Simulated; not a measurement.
**Run report: Be32AgS32, geometry relaxation (part 1 of 3)**

Be32AgS32 (defect cell, 65 atoms in the cell), computed with DFT, PBEsol, PAW, plane waves.

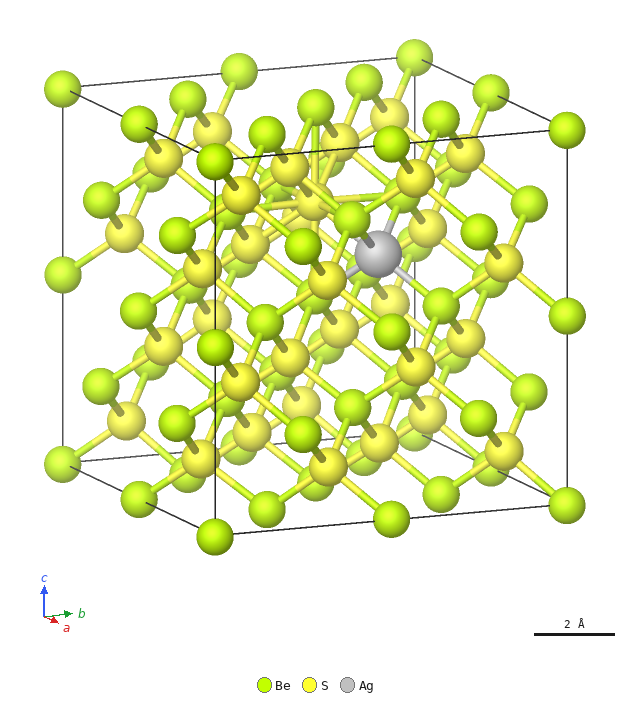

Fig. 1: The starting structure (ball-and-stick view of the cell of the calculation, seen slightly off an axis).

Results in brief

```json
{"quantity": "outcome", "value": "converged"}
{"quantity": "electrons treated", "value": "275"}
{"quantity": "free energy", "value": "−38795.1494 eV"}
{"quantity": "Fermi energy", "value": "8.705 eV"}
{"quantity": "net moment of the cell", "value": "1.00 μB"}
{"quantity": "largest force (length of the vector) at the end", "value": "0.018 eV/Å"}
{"quantity": "hardware", "value": "8 threads of AMD EPYC, 14 GiB of memory available, shared host"}
{"quantity": "wall time", "value": "5.6 min (CPU time 41 min)"}
{"quantity": "peak memory", "value": "2.4 GiB"}
```

The k-point mesh is coarse for a cell of this size, so the results may not be converged.

Input
```yaml
crystal:
  lattice:
    - [9.675994, 0.000000, 0.000000]
    - [0.000000, 9.675994, 0.000000]
    - [0.000000, 0.000000, 9.675994]
  atoms:
    - { symbol: Be, position: [0.001413, 0.998881, 0.996794] }
    - { symbol: Be, position: [0.998457, 0.001177, 0.500958] }
    - { symbol: Be, position: [0.999587, 0.501349, 0.001361] }
    - { symbol: Be, position: [0.002867, 0.501266, 0.501381] }
    - { symbol: Be, position: [0.498883, 0.000816, 0.999360] }
    - { symbol: Be, position: [0.498365, 0.999270, 0.501477] }
    - { symbol: Be, position: [0.501492, 0.501631, 0.002174], spin: 0.083 }
    - { symbol: Be, position: [0.499964, 0.498920, 0.500036], spin: 0.083 }
    - { symbol: Be, position: [0.247376, 0.248014, 0.996732] }
    - { symbol: Be, position: [0.248964, 0.251304, 0.501234] }
    - { symbol: Be, position: [0.252066, 0.747154, 0.000846] }
    - { symbol: Be, position: [0.251003, 0.748099, 0.500174] }
    - { symbol: Be, position: [0.754507, 0.253684, 0.000651] }
    - { symbol: Be, position: [0.747945, 0.251277, 0.498472] }
    - { symbol: Be, position: [0.751721, 0.749666, 0.998966] }
    - { symbol: Be, position: [0.748649, 0.751216, 0.500247], spin: 0.083 }
    - { symbol: Be, position: [0.250149, 0.999666, 0.252589] }
    - { symbol: Be, position: [0.248515, 0.002343, 0.748280] }
    - { symbol: Be, position: [0.254033, 0.500586, 0.249319] }
    - { symbol: Be, position: [0.251748, 0.499960, 0.750714], spin: 0.083 }
    - { symbol: Be, position: [0.749495, 0.999999, 0.250726] }
    - { symbol: Be, position: [0.749693, 0.000884, 0.751552] }
    - { symbol: Be, position: [0.749350, 0.499252, 0.251037] }
    - { symbol: Be, position: [0.753851, 0.495464, 0.752978], spin: 0.083 }
    - { symbol: Be, position: [0.998632, 0.250516, 0.248218] }
    - { symbol: Be, position: [0.998940, 0.250727, 0.749354] }
    - { symbol: Be, position: [0.996436, 0.750045, 0.249028] }
    - { symbol: Be, position: [0.002688, 0.748902, 0.746722] }
    - { symbol: Be, position: [0.499837, 0.249179, 0.247666] }
    - { symbol: Be, position: [0.501581, 0.250486, 0.746648], spin: 0.083 }
    - { symbol: Be, position: [0.498862, 0.748772, 0.251817] }
    - { symbol: Be, position: [0.500473, 0.747969, 0.748780], spin: 0.083 }
    - { symbol: S, position: [0.123237, 0.127246, 0.125109] }
    - { symbol: S, position: [0.121616, 0.122559, 0.624637] }
    - { symbol: S, position: [0.121061, 0.626087, 0.124282] }
    - { symbol: S, position: [0.126575, 0.622699, 0.626691] }
    - { symbol: S, position: [0.624525, 0.121818, 0.121554] }
    - { symbol: S, position: [0.624917, 0.126311, 0.628209] }
    - { symbol: S, position: [0.627555, 0.627519, 0.122112] }
    - { symbol: S, position: [0.373372, 0.376008, 0.122513] }
    - { symbol: S, position: [0.372092, 0.371569, 0.623607], spin: 0.083 }
    - { symbol: S, position: [0.374879, 0.874404, 0.127360] }
    - { symbol: S, position: [0.375753, 0.874013, 0.624467] }
    - { symbol: S, position: [0.874856, 0.375688, 0.127162] }
    - { symbol: S, position: [0.877138, 0.371768, 0.625467] }
    - { symbol: S, position: [0.872231, 0.876316, 0.126554] }
    - { symbol: S, position: [0.874346, 0.874493, 0.628841] }
    - { symbol: S, position: [0.373740, 0.124638, 0.372953] }
    - { symbol: S, position: [0.372907, 0.124979, 0.873810] }
    - { symbol: S, position: [0.371361, 0.625392, 0.376279] }
    - { symbol: S, position: [0.374277, 0.625494, 0.874319], spin: 0.083 }
    - { symbol: S, position: [0.877635, 0.124956, 0.374642] }
    - { symbol: S, position: [0.879429, 0.126110, 0.873130] }
    - { symbol: S, position: [0.874230, 0.624758, 0.372749] }
    - { symbol: S, position: [0.872457, 0.624171, 0.874898] }
    - { symbol: S, position: [0.121454, 0.371878, 0.376354] }
    - { symbol: S, position: [0.123365, 0.371600, 0.875885] }
    - { symbol: S, position: [0.127185, 0.875428, 0.374533] }
    - { symbol: S, position: [0.127448, 0.873313, 0.872646] }
    - { symbol: S, position: [0.631156, 0.373205, 0.371298] }
    - { symbol: S, position: [0.627462, 0.373278, 0.877304], spin: 0.083 }
    - { symbol: S, position: [0.623148, 0.875328, 0.378877] }
    - { symbol: S, position: [0.628417, 0.871981, 0.873409] }
    - { symbol: S, position: [0.500327, 0.498338, 0.751757], spin: 0.083 }
    - { symbol: Ag, position: [0.626197, 0.625253, 0.625263], spin: 0.083 }
  symmetry: { detect: false }
kpoints:
  mp_grid: { grid: [1, 1, 1], shift: [0.25, 0.25, 0.25] }
hamiltonian:
  xc: pbesol
magnetization:
  spin_polarized: true
scf:
  occupations: { method: fermi_dirac, width: 0.01 }
relax:
  f_tol: 0.03
  max_steps: 80
  escape_saddle: false
  adjacent_minimum: "off"
output:
  forces: true
  eigenvalues: true
  populations: true
```

Launched with:
```bash
dft run in.yaml --threads 8 --pin off --max-ram 13300MiB --runs-dir r --events-out ev --progress --plain
```

The program's output
```
Pseudopotentials: kind: paw
Functional definition: PBEsol
  exchange = pbesol_x
  correlation = pbesol_c
Crystal: 65 atoms, lattice volume = 905.914 Å³
Basis set: ecut = 420 eV, 17773 PW (Γ), exchange–correlation on 144×144×144 points (8 copies of the dense FFT grid, shifted against one another)
Bands: 203, of which v1, the nominal top of the filled ones, is band 138 counted from 1 (137 counted from 0)
Symmetry: 1 space group operations
k-points: 1
Non-local potential: Be, projectors of the file, l = 0: 2, l = 1: 2, l = 2: 1
Non-local potential: S, projectors of the file, l = 0: 2, l = 1: 2, l = 2: 2
Non-local potential: Ag, projectors of the file, l = 0: 3, l = 1: 2, l = 2: 2, l = 3: 1
PAW form: soft (Blöchl's): semilocal exchange-correlation on the pseudo side does not see the compensation charge
PAW frozen core: Be, regenerated for the run's functional, and the local potential with it (the file was generated under x = pbe(κ = 0.804, μ = 0.2195149727645171), c = pbe(β = 0.06672455060314922))
PAW frozen core: S, regenerated for the run's functional, and the local potential with it (the file was generated under x = pbe(κ = 0.804, μ = 0.2195149727645171), c = pbe(β = 0.06672455060314922))
PAW frozen core: Ag, regenerated for the run's functional, and the local potential with it (the file was generated under x = pbe(κ = 0.804, μ = 0.2195149727645171), c = pbe(β = 0.06672455060314922))
PAW one-centre angular grid: Be, 110 points (default); XC on 64 Gauss nodes
PAW one-centre angular grid: S, 110 points (default); XC on 64 Gauss nodes
PAW one-centre angular grid: Ag, 590 points (default); XC on 64 Gauss nodes
Initial density: superposition of atomic densities (chi_scale 0.1, normalization cell, long waves kept (reshape's long-wave potential 0.32 eV rms))
Starting moments: Σ|m| = 0.996 μB on 12 of 65 sites
Initial wavefunctions: pseudopotential atomic-orbital guess
Functional: x = pbesol(κ = 0.804, μ = 0.12345679012345678), c = pbesol(β = 0.046)
SCF iter   1: F=—  HF=-38792.626074 eV  |F-HF|=—  |Δ(HF+E_count)|=         —  Δρ=2.30e-2 (↑2.30e-2 ↓2.29e-2)  dr2=2.75e1  dr2_m=2.41e-2  M=0.922 μB ∫|m|=0.980 μB  β_m=0.30  ethr=3.10e-3  ⟨swp⟩=6.5  Hψ=1864  notcnv=0  defer=102
preconditioner: auto → Resta (q_TF=auto, 2.237 Å⁻¹)  ε∞=4.3  [insulator: Δε(μ)=0.064 eV  Ē_g=11.170 eV  σ=0.010 eV  W_gap=0.92  n_scr=170 (ndim 8)  ℏωp=20.2 eV  f_vac=0.000  D(μ)=7.51/eV (n_scr^D=26)  ε∞_Penn≈4.3]
spin=Collinear: Resta preconditioning applied to the charge; magnetization (m = ρ↑ − ρ↓) channel mixes plain (no charge-response kernel on spin).
SCF iter   2: F=—  HF=-38788.700394 eV  |F-HF|=—  |Δ(HF+E_count)|=    3.93e0  Δρ=1.64e-2 (↑1.64e-2 ↓1.64e-2)  dr2=1.08e1  dr2_m=2.23e-2  M=0.992 μB ∫|m|=1.034 μB  β_m=0.30  ethr=3.10e-3  ⟨swp⟩=2.5  Hψ=485  notcnv=0  defer=120
SCF iter   3: F=—  HF=-38786.021067 eV  |F-HF|=—  |Δ(HF+E_count)|=    2.68e0  Δρ=6.73e-3 (↑6.73e-3 ↓6.42e-3)  dr2=1.77e0  dr2_m=1.78e-2  M=1.000 μB ∫|m|=1.035 μB  β_m=0.30  ethr=3.10e-3  ⟨swp⟩=2.0  Hψ=484  notcnv=0  defer=120
SCF iter   4: F=—  HF=-38785.652202 eV  |F-HF|=—  |Δ(HF+E_count)|=   3.69e-1  Δρ=2.07e-3 (↑2.07e-3 ↓2.07e-3)  dr2=1.34e-1  dr2_m=8.72e-3  M=1.000 μB ∫|m|=1.036 μB  β_m=0.30  ethr=6.45e-4  ⟨swp⟩=2.0  Hψ=502  notcnv=0  defer=120
SCF iter   5: F=—  HF=-38785.666881 eV  |F-HF|=—  |Δ(HF+E_count)|=   1.47e-2  Δρ=1.35e-3 (↑1.28e-3 ↓1.35e-3)  dr2=2.55e-2  dr2_m=5.88e-3  M=1.000 μB ∫|m|=1.048 μB  β_m=0.30  ethr=4.89e-5  ⟨swp⟩=2.0  Hψ=631  notcnv=0  defer=120
SCF iter   6: F=—  HF=-38785.682145 eV  |F-HF|=—  |Δ(HF+E_count)|=   1.53e-2  Δρ=9.03e-4 (↑8.78e-4 ↓9.03e-4)  dr2=7.86e-3  dr2_m=3.57e-3  M=1.000 μB ∫|m|=1.055 μB  β_m=0.30  ethr=9.28e-6  ⟨swp⟩=2.0  Hψ=532  notcnv=0  defer=120
SCF iter   7: F=—  HF=-38785.690338 eV  |F-HF|=—  |Δ(HF+E_count)|=   8.19e-3  Δρ=5.26e-4 (↑5.26e-4 ↓5.23e-4)  dr2=7.21e-4  dr2_m=2.14e-3  M=1.000 μB ∫|m|=1.061 μB  β_m=0.30  ethr=2.86e-6  ⟨swp⟩=2.0  Hψ=564  notcnv=0  defer=120
Mixer restart at iter 7: flushing history
spin-set hold released at iteration 7 (site moments contracting): the magnetisation degrees of freedom join the quasi-Newton model from the next iteration; the mixer history was flushed
SCF iter   8: F=—  HF=-38785.692030 eV  |F-HF|=—  |Δ(HF+E_count)|=   1.69e-3  Δρ=4.01e-4 (↑4.01e-4 ↓4.01e-4)  dr2=3.04e-4  dr2_m=1.26e-3  M=1.000 μB ∫|m|=1.066 μB  β_m=0.65  ethr=2.62e-7  ⟨swp⟩=2.0  Hψ=554  notcnv=0  defer=120
SCF iter   9: F=—  HF=-38785.694562 eV  |F-HF|=—  |Δ(HF+E_count)|=   2.53e-3  Δρ=6.39e-5 (↑6.39e-5 ↓5.66e-5)  dr2=6.86e-5  dr2_m=1.66e-5  M=1.000 μB ∫|m|=1.084 μB  β_m=0.63  ethr=1.10e-7  ⟨swp⟩=3.0  Hψ=838  notcnv=0  defer=120
SCF iter  10: F=—  HF=-38785.694587 eV  |F-HF|=—  |Δ(HF+E_count)|=   2.52e-5  Δρ=1.91e-5 (↑1.72e-5 ↓1.91e-5)  dr2=8.50e-6  dr2_m=1.38e-6  M=1.000 μB ∫|m|=1.086 μB  β_m=0.66  ethr=8.18e-9  ⟨swp⟩=17.0  Hψ=2892  notcnv=0
SCF iter  11: F=—  HF=-38785.694589 eV  |F-HF|=—  |Δ(HF+E_count)|=   1.63e-6  Δρ=8.09e-6 (↑7.26e-6 ↓8.09e-6)  dr2=1.56e-6  dr2_m=2.87e-7  M=1.000 μB ∫|m|=1.086 μB  β_m=0.74  ethr=3.09e-9  ⟨swp⟩=4.5  Hψ=1291  notcnv=0
SCF iter  12: F=-38785.694589 eV  HF=-38785.694589 eV  |F-HF|=6.78e-8  |Δ(HF+E_count)|=   5.61e-7  Δρ=3.09e-6 (↑3.09e-6 ↓2.04e-6)  dr2=2.49e-7  dr2_m=3.35e-8  M=1.000 μB ∫|m|=1.086 μB  ethr=5.69e-10  ⟨swp⟩=3.0  Hψ=924  notcnv=0
SCF 1 converged in 12 iterations: F = -38785.694589 eV  dr2 = 2.49e-7
  greatest PAW one-centre occupation: 1.001 electrons in one spin orbital (limit 2), on the Ag atom at site 64 (counted from 0), in its partial waves of l = 0
relax step   1: F+E_penalty+E_count = -38785.69458934 eV  Δ(F+E_penalty+E_count) = +0.000e0 eV  max|allowed force component| = 3.399e0 eV/Å  Δτ_max = 0.0000 Å  (12 SCF iters, dr2 threshold 2.25e-5 eV, accepted)
Initial density: handed on by an earlier stage of this run
Starting moments: Σ|m| = 0.996 μB on 12 of 65 sites; this step starts from the density that it was given
Initial wavefunctions: those handed on with the density
iter 1 solved again at ethr=5.65e-4 eV; its pass at ethr=3.10e-3 eV (dr2=1.55e0 eV) is discarded
SCF iter   1: F=—  HF=-38789.547067 eV  |F-HF|=—  |Δ(HF+E_count)|=         —  Δρ=7.25e-3 (↑4.13e-3 ↓7.25e-3)  dr2=1.56e0  dr2_m=6.63e-2  M=0.754 μB ∫|m|=0.811 μB  β_m=0.30  ethr=5.65e-4  ⟨swp⟩=1.0  Hψ=1706  notcnv=0  defer=114
preconditioner: auto → Resta (q_TF=auto, 2.237 Å⁻¹)  ε∞=4.4  [insulator: Δε(μ)=0.039 eV  Ē_g=10.988 eV  σ=0.010 eV  W_gap=0.75  n_scr=170 (ndim 8)  ℏωp=20.2 eV  f_vac=0.000  D(μ)=21.59/eV (n_scr^D=146)  ε∞_Penn≈4.4]
spin=Collinear: Resta preconditioning applied to the charge; magnetization (m = ρ↑ − ρ↓) channel mixes plain (no charge-response kernel on spin).
SCF iter   2: F=—  HF=-38789.364890 eV  |F-HF|=—  |Δ(HF+E_count)|=   1.82e-1  Δρ=5.14e-3 (↑2.89e-3 ↓5.14e-3)  dr2=4.64e-1  dr2_m=4.85e-2  M=0.994 μB ∫|m|=1.037 μB  β_m=0.51  ethr=5.65e-4  ⟨swp⟩=2.0  Hψ=311  notcnv=0  defer=114
SCF iter   3: F=—  HF=-38789.337878 eV  |F-HF|=—  |Δ(HF+E_count)|=   2.70e-2  Δρ=1.05e-3 (↑1.00e-3 ↓1.05e-3)  dr2=2.00e-2  dr2_m=2.80e-3  M=1.000 μB ∫|m|=1.054 μB  β_m=0.59  ethr=1.69e-4  ⟨swp⟩=2.5  Hψ=677  notcnv=0  defer=114
SCF iter   4: F=—  HF=-38789.341666 eV  |F-HF|=—  |Δ(HF+E_count)|=   3.79e-3  Δρ=9.78e-4 (↑3.26e-4 ↓9.78e-4)  dr2=1.63e-2  dr2_m=2.49e-3  M=1.000 μB ∫|m|=1.073 μB  β_m=0.58  ethr=7.26e-6  ⟨swp⟩=2.0  Hψ=670  notcnv=0  defer=114
SCF iter   5: F=—  HF=-38789.342478 eV  |F-HF|=—  |Δ(HF+E_count)|=   8.12e-4  Δρ=2.91e-4 (↑1.82e-4 ↓2.91e-4)  dr2=1.05e-3  dr2_m=3.36e-4  M=1.000 μB ∫|m|=1.083 μB  β_m=0.79  ethr=5.92e-6  ⟨swp⟩=2.5  Hψ=547  notcnv=0  defer=114
relax step   2: F+E_penalty+E_count = -38789.34296917 eV  Δ(F+E_penalty+E_count) = -3.648e0 eV  max|allowed force component| = 3.825e0 eV/Å  Δτ_max = 0.1958 Å  (9 SCF iters, dr2 threshold 1.00e-4 eV, accepted)
preconditioner: auto → Resta (q_TF=auto, 2.237 Å⁻¹)  ε∞=4.4  [insulator: Δε(μ)=0.401 eV  Ē_g=10.984 eV  σ=0.010 eV  W_gap=1.00  n_scr=170 (ndim 8)  ℏωp=20.2 eV  f_vac=0.000  D(μ)=0.00/eV (n_scr^D=0)  ε∞_Penn≈4.4]
spin=Collinear: Resta preconditioning applied to the charge; magnetization (m = ρ↑ − ρ↓) channel mixes plain (no charge-response kernel on spin).
relax step   3: F+E_penalty+E_count = -38791.51255434 eV  Δ(F+E_penalty+E_count) = -2.170e0 eV  max|allowed force component| = 1.789e0 eV/Å  Δτ_max = 0.1946 Å  (6 SCF iters, dr2 threshold 1.00e-4 eV, accepted)
preconditioner: auto → Resta (q_TF=auto, 2.237 Å⁻¹)  ε∞=4.4  [insulator: Δε(μ)=0.420 eV  Ē_g=10.980 eV  σ=0.010 eV  W_gap=1.00  n_scr=170 (ndim 8)  ℏωp=20.2 eV  f_vac=0.000  D(μ)=0.00/eV (n_scr^D=0)  ε∞_Penn≈4.4]
spin=Collinear: Resta preconditioning applied to the charge; magnetization (m = ρ↑ − ρ↓) channel mixes plain (no charge-response kernel on spin).
relax step   4: F+E_penalty+E_count = -38792.62639596 eV  Δ(F+E_penalty+E_count) = -1.114e0 eV  max|allowed force component| = 8.268e-1 eV/Å  Δτ_max = 0.1973 Å  (6 SCF iters, dr2 threshold 1.00e-4 eV, accepted)
preconditioner: auto → Resta (q_TF=auto, 2.237 Å⁻¹)  ε∞=4.4  [insulator: Δε(μ)=0.386 eV  Ē_g=10.978 eV  σ=0.010 eV  W_gap=1.00  n_scr=170 (ndim 8)  ℏωp=20.2 eV  f_vac=0.000  D(μ)=0.00/eV (n_scr^D=0)  ε∞_Penn≈4.4]
spin=Collinear: Resta preconditioning applied to the charge; magnetization (m = ρ↑ − ρ↓) channel mixes plain (no charge-response kernel on spin).
relax step   5: F+E_penalty+E_count = -38793.32428224 eV  Δ(F+E_penalty+E_count) = -6.979e-1 eV  max|allowed force component| = 7.420e-1 eV/Å  Δτ_max = 0.2000 Å  (6 SCF iters, dr2 threshold 1.00e-4 eV, accepted)
preconditioner: auto → Resta (q_TF=auto, 2.237 Å⁻¹)  ε∞=4.4  [insulator: Δε(μ)=0.351 eV  Ē_g=10.983 eV  σ=0.010 eV  W_gap=1.00  n_scr=170 (ndim 8)  ℏωp=20.2 eV  f_vac=0.000  D(μ)=0.00/eV (n_scr^D=0)  ε∞_Penn≈4.4]
spin=Collinear: Resta preconditioning applied to the charge; magnetization (m = ρ↑ − ρ↓) channel mixes plain (no charge-response kernel on spin).
relax step   6: F+E_penalty+E_count = -38793.92720915 eV  Δ(F+E_penalty+E_count) = -6.029e-1 eV  max|allowed force component| = 6.597e-1 eV/Å  Δτ_max = 0.1949 Å  (6 SCF iters, dr2 threshold 1.00e-4 eV, accepted)
preconditioner: auto → Resta (q_TF=auto, 2.237 Å⁻¹)  ε∞=4.4  [insulator: Δε(μ)=0.394 eV  Ē_g=10.994 eV  σ=0.010 eV  W_gap=1.00  n_scr=170 (ndim 8)  ℏωp=20.2 eV  f_vac=0.000  D(μ)=0.00/eV (n_scr^D=0)  ε∞_Penn≈4.4]
spin=Collinear: Resta preconditioning applied to the charge; magnetization (m = ρ↑ − ρ↓) channel mixes plain (no charge-response kernel on spin).
```
